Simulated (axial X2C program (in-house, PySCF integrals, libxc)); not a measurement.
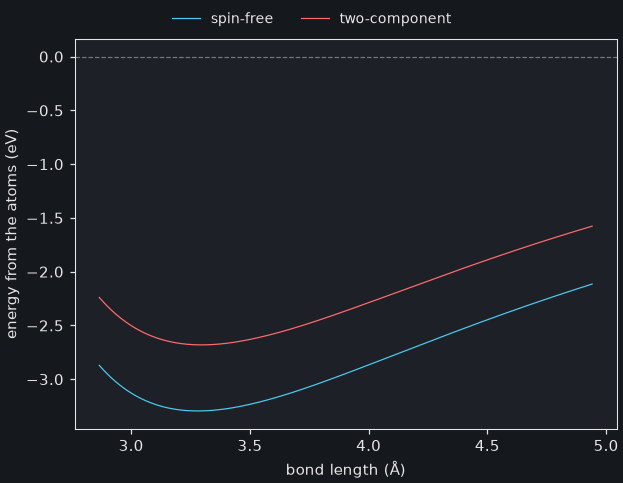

Energy from the atoms of AtRb without and with spin-orbit coupling, each for the lowest determinant of its search; each curve counts from its own atoms. Two-component run: Diatomic molecule, all-electron two-component X2C with atomic mean field, collinear spin, one determinant with the occupation by ω held, energies from the lowest atomic determinants, closed shells restricted. Computed with an in-house axial X2C program; basis dyall-cv3z; with the Gaunt term; method r2SCAN; Ω = 0. The other run uses one-electron spin-free X2C with complex orbitals, without the two-electron relativistic terms, so the difference isn't spin-orbit coupling alone; closed shells. Splines pass through the computed points.

**How far apart are the curves?**

By 0.54 to 0.63 eV over the whole range, with spin-free below.

**Give the values at the computed points.**

In eV:
```tsv
bond length (Å)	spin-free	two-component
2.87	−2.87	−2.24
3.00	−3.12	−2.50
3.10	−3.23	−2.61
3.20	−3.28	−2.66
3.29	−3.29	−2.68
3.41	−3.27	−2.66
3.52	−3.22	−2.62
3.67	−3.13	−2.53
3.85	−2.99	−2.40
4.12	−2.77	−2.19
4.48	−2.46	−1.91
4.94	−2.12	−1.58
```

Limits of at least one run: functional without a current term on a determinant with orbital currents, of the molecule or an atom.

Of two timed runs behind this (inputs of 2 atoms), the shorter needed 6.5 s of wall time and the longer 7.1 s, on 2 threads of Arm Neoverse V2. The hosts were shared with other jobs, which can slow a run.
